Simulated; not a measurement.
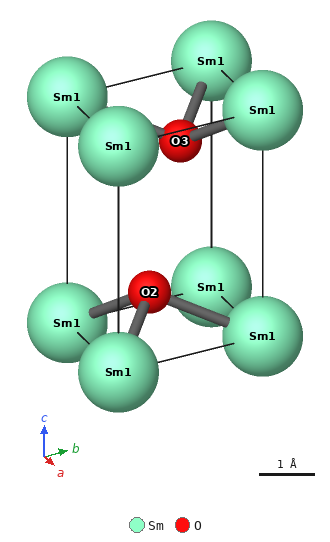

*The structure (ball-and-stick view of the cell of the calculation, seen slightly off an axis; atoms are numbered from 1 in the order of the input). An atom can appear more than once, as a periodic image.*

**Single-point calculation, with input and output: SmO₂**

The run: single-point calculation of SmO₂ (P-3m1, 3 atoms in the cell). Method and program: DFT PBE, scalar-relativistic, plane waves, PAW; 4f electrons in the core of a trivalent norm-conserving potential.

The structure was made by a generator, so it may or may not be a known phase.

**Input file**
```yaml
crystal:
  lattice:
    - [3.6836883264, 0.0, 0.0]
    - [-1.8418441632, 3.1901676703, 0.0]
    - [0.0, 0.0, 4.2463979322]
  atoms:
    - { symbol: Sm, position: [0.0, 0.0, 0.0] }
    - { symbol: O, position: [0.6666666667, 0.3333333333, 0.2285830484] }
    - { symbol: O, position: [0.3333333333, 0.6666666667, 0.7714169516] }
basis:
  ecutwfc: 690
kpoints:
  mp_grid: { grid: [12, 12, 12] }
  band_path:
    path:
      - [[0.0, 0.0, 0.0], [0.5, 0.0, 0.0], [0.33333333, 0.33333333, 0.0], [0.0, 0.0, 0.0], [0.0, 0.0, 0.5], [0.5, 0.0, 0.5], [0.33333333, 0.33333333, 0.5], [0.0, 0.0, 0.5]]
      - [[0.5, 0.0, 0.5], [0.5, 0.0, 0.0]]
      - [[0.33333333, 0.33333333, 0.5], [0.33333333, 0.33333333, 0.0]]
    npoints: 14
hamiltonian:
  xc: pbe
  pseudopotentials:
    kind: paw
    paw: { Sm: "pseudopotentials/pbe/nc/lanthanide_3plus/Sm.nc.paw" }
scf:
  occupations: { method: gaussian, width: 0.1 }
  n_extra_bands: 7
output:
  forces: true
  stress: true
  eigenvalues: true
  populations: true
  dos: { projected: true, de: 0.02, nscf_kmesh: { grid: [15, 15, 15] } }
  bader: true
```

Launched with:
```bash
dft run input.yaml --threads 1 --pin off --max-ram 2560MiB --backend cpu --events-out ev --progress --plain --runs-dir out
```

**Log**
```
Error: output.bader: true with hamiltonian.pseudopotentials: <unaugmented record beside PAW files> — this reads the all-electron partial waves of every species, and a norm-conserving record has none; drop the request, or put every species on PAW files
```

**Outcome**

```json
{"quantity": "outcome", "value": "refused by the program"}
{"quantity": "space group (tolerance 0.01 Å)", "value": "P-3m1 (164)"}
{"quantity": "hardware", "value": "1 thread of Intel Xeon @ 2.50GHz (Skylake/Cascade Lake), 189 GiB of memory available, shared host"}
```

The program refused the input: “output.bader: true with hamiltonian.pseudopotentials: <unaugmented record beside PAW files> — this reads the all-electron partial waves of every species, and a norm-conserving record has none; drop the request, or put every species on PAW files”

Time and hardware: the PBE single point behind this (3 atoms in its input) lasted 0.17 s of wall time on one thread of Intel Xeon at 2.5 GHz (Skylake/Cascade Lake). The machine was shared, so the time is rough. The program was a development build.
